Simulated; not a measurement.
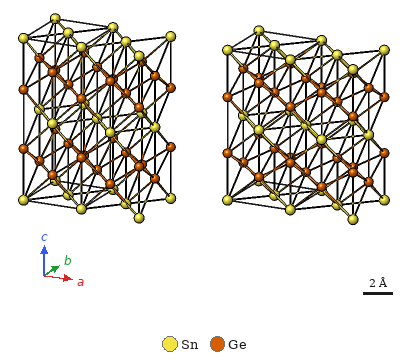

Two geometries of crystalline SnGe₂ (a generated structure, set up in Fmmm), drawn at one scale. One is the start of a relaxation, the other its converged end. A ball-and-stick model of the conventional cell (4 times the calculation's cell), repeated 2 × 1 × 1 with one cell outlined, seen from a free direction. Lengths and directions refer to the drawn axes.

Theory: DFT PBE, scalar-relativistic, plane waves, PAW. (plane-wave cutoff 420 eV; k-point mesh 14 × 14 × 14; occupations gaussian; smearing width 0.1 eV; no spin polarisation; cell and atoms relaxed; force threshold 0.01 eV/Å; at most 80 steps)

Q: Which one is relaxed?

A: The right one is the relaxed one. The energy falls by 23.6 meV per cell of the calculation in 9 accepted moves (12 points after the start). Largest force component: 0.012 eV/Å at the start, 0.00015 eV/Å at the end. The pressure goes from 0.46 to 0.01 GPa. The line search rejected the trial step at point 6 of the run, counted from 0. At 2 points the geometry stayed and the basis and grid were re-selected for the new cell (energy shift of 0.7 meV per cell of the calculation at most each time). The largest moves relative to the cell, 0.045 Å, are those of Ge atoms. Sn stays in place. The drawn cell changes as follows: a 4.509 → 4.896 Å (+8.6 %), b 4.945 → 4.897 Å (−1.0 %), c 11.891 → 11.018 Å (−7.3 %); the volume changes by −0.4 %. Among the contacts that change: Ge–Sn 3.774 → 3.452 Å, Ge–Ge 2.946 → 2.818 Å, Sn–Sn 3.346 → 3.462 Å, Ge–Sn 3.291 → 3.198 Å. Among the angles between lasting bonds that change: Ge–Ge–Ge 109.2° → 120.6°, Sn–Ge–Ge 79.3° → 69.7°, Sn–Ge–Sn 92.1° → 99.9°. The space group (tolerance 0.01 Å) goes from Fmmm (No. 69) to I4/mmm (No. 139).

The PBE cell relaxation behind this (3 atoms in its input) took 6.2 min on one thread of Intel Xeon Platinum 8488C (Sapphire Rapids), with a peak memory of 0.91 GiB. Command: `dft run input.yaml --threads 1 --pin off --max-ram 2560MiB --backend cpu --events-out ev --progress --plain --runs-dir out`. The host was shared with other jobs. The program was a development build.
